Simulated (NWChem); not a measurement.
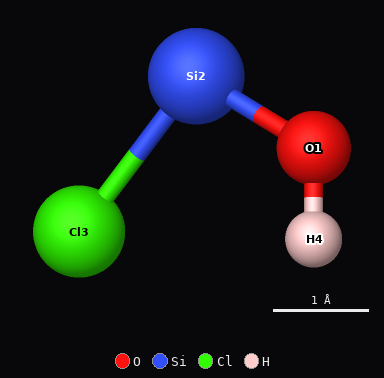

Fig. 1: The structure as given in the input (ball-and-stick view, seen at a tilt; atoms are numbered from 1 in the order of the input). Bond lengths as drawn: Cl–Si 2.11 Å, H–O 0.96 Å and O–Si 1.64 Å.

Single-point calculation, with input and output: SiHClO

The run: single-point calculation of SiHClO. Method and program: B97-D/def2-SVP, RKS, dispersion own D2 (NWChem 7.3.0).

### Log
```
Northwest Computational Chemistry Package (NWChem) 7.3.0
             --------------------------------------------------------

           Job information
           ---------------

    nwchem branch   = 7.3.0
    use scalapack   = T
    input           = nw.nw
    prefix          = nw.
    data base       = ./nw.db
    status          = startup
    nproc           =        1

           Memory information
           ------------------

    heap     =     72089596 doubles =      550.0 Mbytes
    stack    =     72089601 doubles =      550.0 Mbytes
    global   =    144179200 doubles =     1100.0 Mbytes (distinct from heap & stack)
    total    =    288358397 doubles =     2200.0 Mbytes
    verify   = yes
    hardfail = no

           Directory information
           ---------------------

  0 permanent = .
  0 scratch   = .

                                NWChem Input Module
                                -------------------

                                      ClHOSi
                                      ------

 Scaling coordinates for geometry "geometry" by  1.889725989
 (inverse scale =  0.529177249)

                             Geometry "geometry" -> ""
                             -------------------------

 Output coordinates in angstroms (scale by  1.889725989 to convert to a.u.)

  No.       Tag          Charge          X              Y              Z
 ---- ---------------- ---------- -------------- -------------- --------------
    1 O                    8.0000    -4.10485000    -0.08301000     0.69367000
    2 Si                  14.0000    -5.36835000    -0.96385000     1.24732000
    3 Cl                  17.0000    -4.37220000    -2.57555000     2.17694000
    4 H                    1.0000    -3.20128000    -0.37845000     0.84634000

      Atomic Mass
      -----------

      O                 15.994910
      Si                27.976930
      Cl                34.968850
      H                  1.007825

 Effective nuclear repulsion energy (a.u.)     131.4275825827

            Nuclear Dipole moment (a.u.)
            ----------------------------
        X                 Y               Z
 ---------------- ---------------- ----------------
  -350.5902424012  -110.2102936403   115.0203643771

            XYZ format geometry
            -------------------
     4
 geometry
 O                    -4.10485000    -0.08301000     0.69367000
 Si                   -5.36835000    -0.96385000     1.24732000
 Cl                   -4.37220000    -2.57555000     2.17694000
 H                    -3.20128000    -0.37845000     0.84634000

 ==============================================================================
                                internuclear distances
 ------------------------------------------------------------------------------
       center one      |      center two      | atomic units |  angstroms
 ------------------------------------------------------------------------------
    2 Si               |   1 O                |     3.09294  |     1.63672
    3 Cl               |   2 Si               |     3.98821  |     2.11047
    4 H                |   1 O                |     1.81948  |     0.96282
 ------------------------------------------------------------------------------
                         number of included internuclear distances:          3
 ==============================================================================

 ==============================================================================
                                 internuclear angles
 ------------------------------------------------------------------------------
        center 1       |       center 2       |       center 3       |  degrees
 ------------------------------------------------------------------------------
    2 Si               |   1 O                |   4 H                |   120.38
    1 O                |   2 Si               |   3 Cl               |   101.28
 ------------------------------------------------------------------------------
                            number of included internuclear angles:          2
 ==============================================================================

 Summary of "ao basis" -> "" (spherical)
 ------------------------------------------------------------------------------
       Tag                 Description            Shells   Functions and Types
 ---------------- ------------------------------  ------  ---------------------
 *                          def2-SVP                  on all atoms

                                 NWChem DFT Module
                                 -----------------

                                      ClHOSi

                      Basis "ao basis" -> "ao basis" (spherical)
                      -----
  [basis functions not shown]

 Summary of "ao basis" -> "ao basis" (spherical)
 ------------------------------------------------------------------------------
       Tag                 Description            Shells   Functions and Types
 ---------------- ------------------------------  ------  ---------------------
 O                          def2-SVP                 6       14   3s2p1d
 Si                         def2-SVP                 8       18   4s3p1d
 Cl                         def2-SVP                 8       18   4s3p1d
 H                          def2-SVP                 3        5   2s1p

 Summary of "ao basis" -> "ao basis" (spherical)
 ------------------------------------------------------------------------------
       Tag                 Description            Shells   Functions and Types
 ---------------- ------------------------------  ------  ---------------------
 O                          def2-SVP                 6       14   3s2p1d
 Si                         def2-SVP                 8       18   4s3p1d
 Cl                         def2-SVP                 8       18   4s3p1d
 H                          def2-SVP                 3        5   2s1p

  Caching 1-el integrals
  itol2e modified to match energy
  convergence criterion.
  tol_rho modified to match energy
  convergence criterion.

            General Information
            -------------------
          SCF calculation type: DFT
          Wavefunction type:  closed shell.
          No. of atoms     :     4
          No. of electrons :    40
           Alpha electrons :    20
            Beta electrons :    20
          Charge           :     0
          Spin multiplicity:     1
          Use of symmetry is: off; symmetry adaption is: off
          Maximum number of iterations: 100
          AO basis - number of functions:    55
                     number of shells:    25
          Convergence on energy requested:  1.00D-08
          Convergence on density requested:  1.00D-05
          Convergence on gradient requested:  5.00D-04

              XC Information
              --------------
                   Becke 97-D Method XC Functional
                  Becke 1997-D Exchange Functional  1.000
                Becke 1997-D Correlation Potential  1.000

             Grid Information
             ----------------
          Grid used for XC integration:  fine
          Radial quadrature: Mura-Knowles
          Angular quadrature: Lebedev.
          Tag              B.-S. Rad. Rad. Pts. Rad. Cut. Ang. Pts.
          ---              ---------- --------- --------- ---------
          O                   0.60       70           8.0       590
          Si                  1.10      123           8.0       770
          Cl                  1.00      123           9.0       770
          H                   0.35       60           9.0       590
          Grid pruning is: on
          Number of quadrature shells:   376
          Spatial weights used:  Erf1

          Convergence Information
          -----------------------
          Convergence aids based upon iterative change in
          total energy or number of iterations.
          Levelshifting, if invoked, occurs when the
          HOMO/LUMO gap drops below (HL_TOL):  1.00D-02
          DIIS, if invoked, will attempt to extrapolate
          using up to (NFOCK): 10 stored Fock matrices.

                    Damping( 0%)  Levelshifting(0.5)       DIIS
                  --------------- ------------------- ---------------
          dE  on:    start            ASAP                start
          dE off:    2 iters        100 iters           100 iters

      Screening Tolerance Information
      -------------------------------
          Density screening/tol_rho:  1.00D-11
          AO Gaussian exp screening on grid/accAOfunc:  18
          CD Gaussian exp screening on grid/accCDfunc:  20
          XC Gaussian exp screening on grid/accXCfunc:  20
          Schwarz screening/accCoul:  1.00D-09

      Dispersion Parameters
      ---------------------

          s6 scale factor :        1.250000000000
              vdW contrib :       -0.001380489110

      Superposition of Atomic Density Guess
      -------------------------------------

 Sum of atomic energies:        -823.25249641

      Non-variational initial energy
      ------------------------------

 Total energy =    -823.765391
 1-e energy   =   -1400.645145
 2-e energy   =     445.452172
 HOMO         =      -0.274202
 LUMO         =      -0.020424

   Time after variat. SCF:      0.1

     ---------------------------------------------
      Total Density - Mulliken Population Analysis
     ---------------------------------------------

    Atom       Charge   Shell Charges
 -----------   ------   -------------------------------------------------------
    1 O    8     8.76   1.99  1.11  0.62  3.10  1.94  0.00
    2 Si  14    13.07   2.00  1.99  1.21  0.63  5.93  0.62  0.52  0.17
    3 Cl  17    17.49   2.00  1.99  1.23  0.72  5.94  2.18  3.42  0.01
    4 H    1     0.67   0.52  0.09  0.06
   Time prior to 1st pass:      0.1

 Grid_pts file          = ./nw.gridpts.0
 Record size in doubles =  12289        No. of grid_pts per rec  =   3070
 Max. records in memory =    105        Max. recs in file   = *********

           Memory utilization after 1st SCF pass:
           Heap Space remaining (MW):       37.24            37241996
          Stack Space remaining (MW):       72.09            72089156

   convergence    iter        energy       DeltaE   RMS-Dens  Diis-err    time
 ---------------- ----- ----------------- --------- --------- ---------  ------
 d= 0,ls=0.0,diis     1   -825.1912663824 -9.57D+02  2.52D-02  5.35D-01     0.4
 d= 0,ls=0.0,diis     2   -824.9485716647  2.43D-01  1.71D-02  2.70D+00     0.7
 d= 0,ls=0.0,diis     3   -825.2468687702 -2.98D-01  6.00D-03  7.26D-02     0.9
 d= 0,ls=0.0,diis     4   -825.2519471228 -5.08D-03  3.02D-03  2.85D-02     1.2
 d= 0,ls=0.0,diis     5   -825.2564279923 -4.48D-03  4.51D-04  5.65D-04     1.5
  Resetting Diis
 d= 0,ls=0.0,diis     6   -825.2564976421 -6.96D-05  1.16D-04  2.49D-05     1.8
 d= 0,ls=0.0,diis     7   -825.2565019029 -4.26D-06  3.41D-05  8.97D-07     2.0
 d= 0,ls=0.0,diis     8   -825.2565018528  5.00D-08  1.91D-05  1.34D-06     2.3
 d= 0,ls=0.0,diis     9   -825.2565020207 -1.68D-07  3.56D-06  9.05D-08     2.6
 d= 0,ls=0.0,diis    10   -825.2565020306 -9.94D-09  1.24D-06  5.84D-09     2.8

         Total DFT energy =     -825.256502030589
      One electron energy =    -1402.778494851768
           Coulomb energy =      504.258889972359
    Exchange-Corr. energy =      -58.163099244759
 Nuclear repulsion energy =      131.427582582689

    Dispersion correction =       -0.001380489110

 Numeric. integr. density =       39.999999607944

     Total iterative time =      2.7s

     ---------------------------------------------
      Total Density - Mulliken Population Analysis
     ---------------------------------------------

    Atom       Charge   Shell Charges
 -----------   ------   -------------------------------------------------------
    1 O    8     8.33   1.99  1.09  0.62  2.89  1.74  0.01
    2 Si  14    13.55   2.00  1.99  1.31  0.51  5.93  0.91  0.65  0.25
    3 Cl  17    17.30   2.00  1.99  1.28  0.69  5.93  2.17  3.22  0.02
    4 H    1     0.82   0.68  0.08  0.07

     -------------------------------------------
      Total Density - Lowdin Population Analysis
     -------------------------------------------

    Atom       Charge   Shell Charges
 -----------   ------   -------------------------------------------------------
    1 O    8     8.17   1.97  0.89  0.59  2.72  1.98  0.01
    2 Si  14    13.79   2.00  1.96  0.99  0.69  5.80  1.03  0.94  0.38
    3 Cl  17    17.11   2.00  1.96  1.07  0.81  5.82  2.29  3.15  0.02
    4 H    1     0.93   0.55  0.19  0.18

 center of mass
 --------------
 x =  -8.79202884 y =  -2.80660213 z =   2.90660205

 moments of inertia (a.u.)
 ------------------
         394.190753173554          25.808927666549         -13.129607027534
          25.808927666549         187.581680446571         172.516385442461
         -13.129607027534         172.516385442461         378.046505856935

     Multipole analysis of the density
     ---------------------------------

     L   x y z        total         alpha         beta         nuclear
     -   - - -        -----         -----         ----         -------
     0   0 0 0     -0.000000    -20.000000    -20.000000     40.000000

     1   1 0 0      0.411840    175.501041    175.501041   -350.590242
     1   0 1 0      0.180936     55.195615     55.195615   -110.210294
     1   0 0 1     -0.117247    -57.568806    -57.568806    115.020364

     2   2 0 0    -28.920694  -1574.103659  -1574.103659   3119.286624
     2   1 1 0     -1.772031   -479.071858   -479.071858    956.371684
     2   1 0 1      1.649836    502.630262    502.630262  -1003.610687
     2   0 2 0    -25.681371   -237.769935   -237.769935    449.858498
     2   0 1 1      2.564028    202.918704    202.918704   -403.273379
     2   0 0 2    -23.420097   -202.603378   -202.603378    381.786658

 Task  times  cpu:        2.8s     wall:        2.8s
 Total times  cpu:        2.8s     wall:        2.8s
```

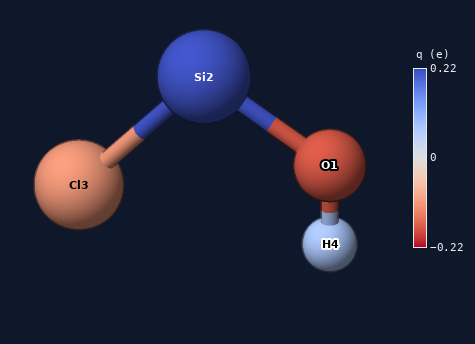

Fig. 2: Löwdin charges, as the colour of each atom (ball-and-stick view, seen at a tilt; atoms are numbered from 1 in the order of the input). By element: O −0.17, Si +0.21, Cl −0.11 and H +0.07 e.

This output came from the following input.

### Input
```
start nw
title "ClHOSi"
memory total 2200 mb
charge 0

geometry units angstroms noautosym nocenter noautoz
   O     -4.104850    -0.083010     0.693670
   Si    -5.368350    -0.963850     1.247320
   Cl    -4.372200    -2.575550     2.176940
   H     -3.201280    -0.378450     0.846340
end

basis spherical bse
   * library def2-SVP
end

dft
   xc becke97-d
   grid fine
   convergence energy 1e-08
   iterations 100
   mulliken
   noprint "final vectors analysis"
end

task dft
```

Launch command:
```bash
nwchem nw.nw > nw.out
```

### Summary

- outcome: converged
- total energy: −825.256502 hartree
- dispersion energy: −0.001380 hartree
- basis functions: 55
- dipole moment: 1.18 D
- hardware: 1 thread of AMD EPYC (Zen 5), 16 GiB of memory available, shared host
- wall time: 3.6 s
- peak memory: 0.11 GiB
